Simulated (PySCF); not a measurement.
## Spin–spin coupling calculation, with input and output: GeH2F6

System: GeH2F6.
Method: B3LYP/pcJ-1 Ge:pcSseg-1 indirect spin-spin coupling, non-relativistic, gas phase (PySCF 2.14.0).

The geometry comes from this level: PBE0-D3(BJ)/def2-SVPD. Figures and captions count atoms from 1; the log counts them from 0 in places.

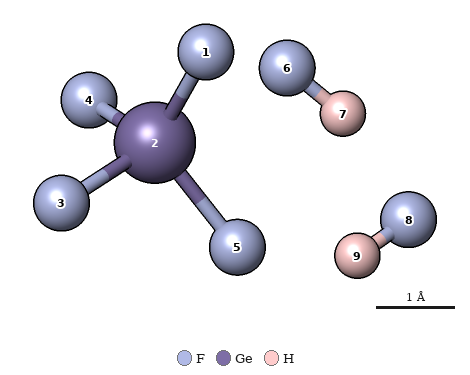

**Figure 1.** The structure as given in the input (ball-and-stick view, seen at a tilt; atoms are numbered from 1 in the order of the input). Sticks mark near contacts. Bond lengths as drawn: F–Ge 1.70 to 1.74 Å and F–H 0.94 to 0.95 Å.

Results in brief:

- outcome: converged
- total energy: −2677.263594 hartree
- HOMO: −11.76 eV
- LUMO: −2.33 eV
- dipole moment: 1.80 D
- hardware: 1 CPU thread, shared host
- wall time: 85 s
- peak memory: 1 GiB

Remarks:

Spin–orbit coupling is left out, which matters for the heavy atoms.

Input:
```
{"job": {"kind": "j", "xc": "B3LYP", "basis": "pcJ-1"}, "charge": 0, "multiplicity": 1, "parts": [{"atoms": "0-4", "charge": 0, "multiplicity": 1}, {"atoms": "5-6", "charge": 0, "multiplicity": 1}, {"atoms": "7-8", "charge": 0, "multiplicity": 1}]}
F      1.415519    -1.121880     0.217187
Ge    -0.146844    -0.445243     0.259191
F      0.127838     1.245494     0.197337
F     -1.177589    -0.736432    -1.064333
F     -0.912242    -0.562282     1.818590
F     -0.595512    -2.755746     0.444504
H     -0.959429    -3.018049     1.280705
F     -1.542230    -2.861353     2.769909
H     -1.439413    -1.929138     2.752029
```

The first line tells a small driver script what to run in PySCF; the rest is the geometry in Å.

Command:
```bash
OMP_NUM_THREADS=1 python <driver script> task.json out
```

What the program printed:
```
coarse grid: 44160 points
cycle   1  E = -2676.9491356572  dE = -1.789e-01  |g| = 1.618e+00  |ddm| = 2.773e+00
cycle   2  E = -2676.4594097085  dE =  4.897e-01  |g| = 2.517e+00  |ddm| = 2.352e+00
cycle   3  E = -2677.2581336884  dE = -7.987e-01  |g| = 2.023e-01  |ddm| = 1.560e+00
cycle   4  E = -2677.2621153484  dE = -3.982e-03  |g| = 1.072e-01  |ddm| = 1.301e-01
cycle   5  E = -2677.2635300103  dE = -1.415e-03  |g| = 2.088e-02  |ddm| = 4.836e-02
cycle   6  E = -2677.2635792328  dE = -4.922e-05  |g| = 6.051e-03  |ddm| = 1.046e-02
cycle   7  E = -2677.2635837394  dE = -4.507e-06  |g| = 1.621e-03  |ddm| = 2.933e-03
final grid: 93408 points
cycle   8  E = -2677.2635928737  dE =  2.027e-07  |g| = 2.314e-03  |ddm| = 1.827e-03
cycle   9  E = -2677.2635919209  dE =  9.529e-07  |g| = 3.541e-03  |ddm| = 2.460e-03
cycle  10  E = -2677.2635935092  dE = -1.588e-06  |g| = 3.069e-04  |ddm| = 1.556e-03
cycle  11  E = -2677.2635935202  dE = -1.104e-08  |g| = 3.124e-05  |ddm| = 1.306e-04
cycle  12  E = -2677.2635935203  dE = -1.119e-10  |g| = 7.127e-06  |ddm| = 1.502e-05
converged SCF energy = -2677.2635935203

Indirect spin-spin couplings (Hz)
  i      j    bonds     total        FC       PSO       DSO        SD
  0 F    2 F    2   -223.400   -84.509  -174.320    -1.620    37.049
  0 F    3 F    2   -124.383   -51.405  -115.156    -3.069    45.247
  0 F    4 F    2   -112.905   -60.079   -89.614    -2.389    39.177
  0 F    5 F   99     -3.377    53.466   -62.875     1.322     4.711
  0 F    6 H   99      0.354     0.960     0.525    -0.985    -0.147
  0 F    7 F   99     -2.009    -0.416    -0.966    -0.480    -0.147
  0 F    8 H   99     -0.709    -0.006    -0.204    -0.288    -0.211
  2 F    3 F    2   -228.674   -86.015  -177.824    -1.583    36.747
  2 F    4 F    2   -187.513   -69.546  -143.162    -0.923    26.119
  2 F    5 F   99     -3.044     2.339    -0.529    -3.610    -1.244
  2 F    6 H   99     -2.251     0.009     0.923    -3.099    -0.084
  2 F    7 F   99     -0.368    -1.269     1.066    -1.529     1.363
  2 F    8 H   99     -0.630    -0.586     0.563    -1.222     0.616
  3 F    4 F    2   -105.877   -57.377   -85.185    -2.516    39.201
  3 F    5 F   99      7.819    64.820   -60.831     1.388     2.441
  3 F    6 H   99      1.702     2.115     0.927    -1.343     0.003
  3 F    7 F   99     -2.378    -0.201    -1.457    -0.663    -0.056
  3 F    8 H   99     -0.800    -0.025    -0.053    -0.538    -0.185
  4 F    5 F   99    -86.008   -24.065   -70.170     1.161     7.066
  4 F    6 H   99     -0.370    -1.479    -1.017     2.455    -0.329
  4 F    7 F   99    -73.614   -34.703   -52.069     1.376    11.781
  4 F    8 H   99    -44.847   -49.357    -4.198     6.836     1.871
  5 F    6 H    1    407.665   285.389   127.627     3.931    -9.281
  5 F    7 F   99    -88.793   -30.859   -81.639     0.670    23.034
  5 F    8 H   99     -2.070    -2.926     0.489     0.969    -0.602
  6 H    7 F   99    -47.810   -51.047    -5.151     5.401     2.987
  6 H    8 H   99      0.408    -0.196    -2.714     3.259     0.058
  7 F    8 H    1    400.450   254.509   152.503     2.241    -8.803

== part 1 alone, relaxed ==
coarse grid: 28616 points
cycle   1  E = -2476.0891339118  dE = -1.826e-01  |g| = 1.492e+00  |ddm| = 2.578e+00
cycle   2  E = -2475.6067280887  dE =  4.824e-01  |g| = 2.415e+00  |ddm| = 2.256e+00
cycle   3  E = -2476.3478133706  dE = -7.411e-01  |g| = 1.408e-01  |ddm| = 1.485e+00
cycle   4  E = -2476.3497540651  dE = -1.941e-03  |g| = 6.342e-02  |ddm| = 6.993e-02
cycle   5  E = -2476.3501130973  dE = -3.590e-04  |g| = 2.551e-03  |ddm| = 2.064e-02
cycle   6  E = -2476.3501135656  dE = -4.682e-07  |g| = 6.033e-04  |ddm| = 9.083e-04
final grid: 59456 points
cycle   7  E = -2476.3502085220  dE = -9.179e-08  |g| = 9.121e-04  |ddm| = 1.042e-03
cycle   8  E = -2476.3502082846  dE =  2.374e-07  |g| = 1.594e-03  |ddm| = 1.223e-03
cycle   9  E = -2476.3502086402  dE = -3.556e-07  |g| = 5.760e-05  |ddm| = 7.468e-04
cycle  10  E = -2476.3502086407  dE = -4.438e-10  |g| = 2.778e-05  |ddm| = 5.928e-05
converged SCF energy = -2476.3502086407

Indirect spin-spin couplings (Hz)
  i      j    bonds     total        FC       PSO       DSO        SD
  0 F    2 F    2   -187.380   -77.569  -150.735    -2.397    43.321
  0 F    3 F    2   -188.537   -77.946  -151.298    -2.380    43.088
  0 F    4 F    2   -186.402   -77.289  -150.193    -2.412    43.493
  2 F    3 F    2   -186.557   -77.337  -150.262    -2.410    43.451
  2 F    4 F    2   -187.662   -77.704  -150.970    -2.396    43.408
  3 F    4 F    2   -187.124   -77.532  -150.614    -2.403    43.424

== part 2 alone, relaxed ==
coarse grid: 1712 points
cycle   1  E = -100.3923120088  dE = -3.068e-02  |g| = 5.282e-01  |ddm| = 6.931e-01
cycle   2  E = -100.3649139657  dE =  2.740e-02  |g| = 7.294e-01  |ddm| = 5.183e-01
cycle   3  E = -100.4345450011  dE = -6.963e-02  |g| = 2.143e-02  |ddm| = 2.794e-01
cycle   4  E = -100.4346094598  dE = -6.446e-05  |g| = 4.178e-03  |ddm| = 1.050e-02
cycle   5  E = -100.4346114447  dE = -1.985e-06  |g| = 7.778e-05  |ddm| = 1.448e-03
final grid: 16976 points
cycle   6  E = -100.4417510878  dE = -4.304e-05  |g| = 2.286e-03  |ddm| = 5.426e-03
cycle   7  E = -100.4417507747  dE =  3.131e-07  |g| = 2.693e-03  |ddm| = 1.849e-03
cycle   8  E = -100.4417516810  dE = -9.064e-07  |g| = 1.824e-04  |ddm| = 1.040e-03
cycle   9  E = -100.4417516848  dE = -3.727e-09  |g| = 1.243e-05  |ddm| = 6.390e-05
cycle  10  E = -100.4417516848  dE = -2.257e-11  |g| = 1.874e-06  |ddm| = 6.951e-06
converged SCF energy = -100.4417516848

Indirect spin-spin couplings (Hz)
  i      j    bonds     total        FC       PSO       DSO        SD
  0 F    1 H    1    365.051   153.448   218.340     0.320    -7.057
```

Hardware: one thread of Arm Neoverse V1. The machine was shared with other jobs.
